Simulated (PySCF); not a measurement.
**CH8BPSi: density, localisation and related maps**

Input

```
{"job": {"kind": "nmr", "xc": "PBE0", "basis": "pcSseg-1"}, "charge": 0, "multiplicity": 1}
C      2.176460     0.151229     0.049090
B      0.823634    -0.495461    -0.430011
P     -0.562356    -0.918584     0.716906
Si    -2.314559     0.154505    -0.131923
H      2.361727     1.079701    -0.492158
H      3.019518    -0.499272    -0.185056
H      2.217022     0.375684     1.113677
H      0.696908    -0.815483    -1.553373
H     -0.291465    -0.109104     1.803044
H     -2.677829    -0.541347    -1.364962
H     -2.078637     1.573350    -0.426269
H     -3.369224     0.044096     0.875007
```

Launched as:

```sh
OMP_NUM_THREADS=1 python probes_run.py task.json out
```

Geometry: GFN2-xTB.

These are results of PBE0/pcSseg-1, SCF density, gas phase, non-relativistic (PySCF), not measurements.

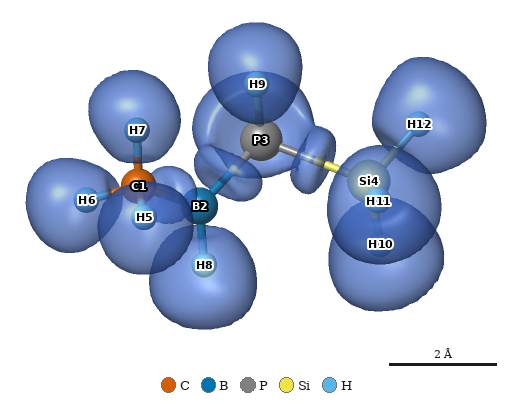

Figure 1. Isosurface of the ELF at 0.8 (blue), seen at a tilt. Core shells and regions of very low density are left out.

Where are the electrons localised?

Answer. The surface consists of one region between bonded B–C atoms (shared pairs), eight regions around hydrogen nuclei and one region on P in which the atom's valence shell and bonds are merged. Along the contacts the grid gives the following. C–B (1.57 Å): the ELF peaks at about 1 between the atoms (localised, covalent bonding). B–P (1.85 Å): the ELF peaks at about 0.95 between the atoms (a shared electron pair).

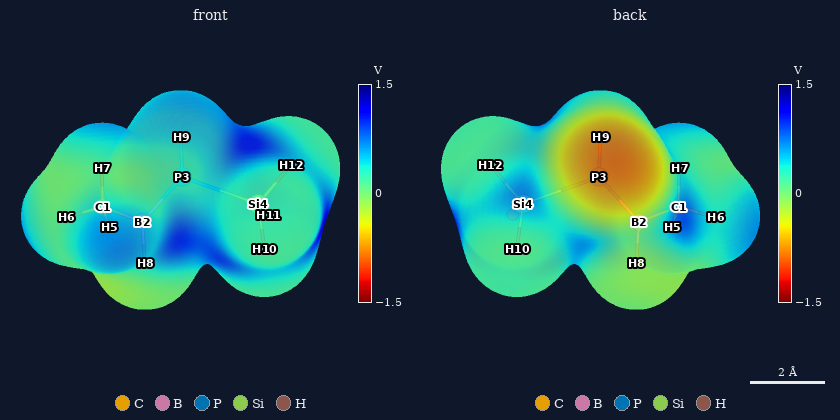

Figure 2. The electrostatic potential painted on the density surface at 0.002 e/bohr³, seen from the front and from behind; red is negative and blue positive.

Which sites attract a positive test charge, and which a negative one?

Answer. A positive charge is drawn to the negative regions and a negative charge to the positive ones. The most negative region (about −0.9 V) lies over P3, the most positive (about +1.2 V) over Si4.

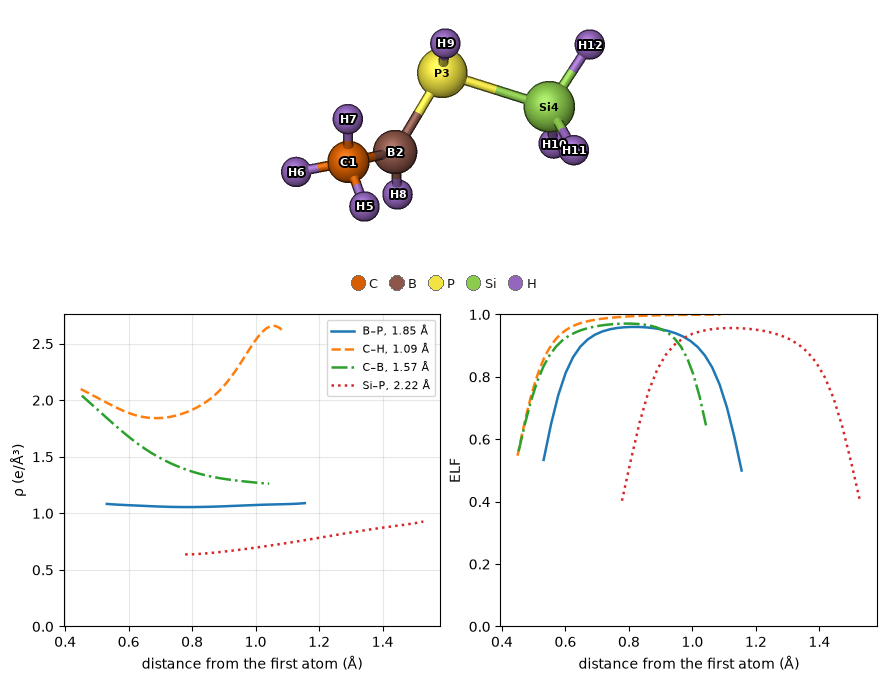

Figure 3. Electron density and electron localisation function along straight lines between neighbouring atoms. The curves leave out the atomic cores. The structure is drawn too.

What kind of bonding do the profiles show?

Answer. B–P (1.85 Å): ρ is about 1.1 e/Å³ halfway; the ELF peaks at about 0.95 between the atoms: localised, covalent bonding.
C–H (1.09 Å): ρ is about 2 e/Å³ halfway; the ELF climbs to about 1 towards the hydrogen, as it does in any bond to H (an ordinary covalent bond to hydrogen).
C–B (1.57 Å): ρ is about 1.4 e/Å³ halfway; the ELF peaks at about 1 between the atoms; localised, covalent bonding.
Si–P (2.22 Å): the density is about 0.74 e/Å³ at the midpoint; the ELF peaks at about 0.95 between the atoms: a covalent bond.

A run of the PBE0/pcSseg-1 NMR shielding calculation behind this (12 atoms in its input) took 17 s (wall time) on one thread of Arm Neoverse V1, with a peak memory of 0.58 GiB. The host was shared with other jobs, which can slow a run.
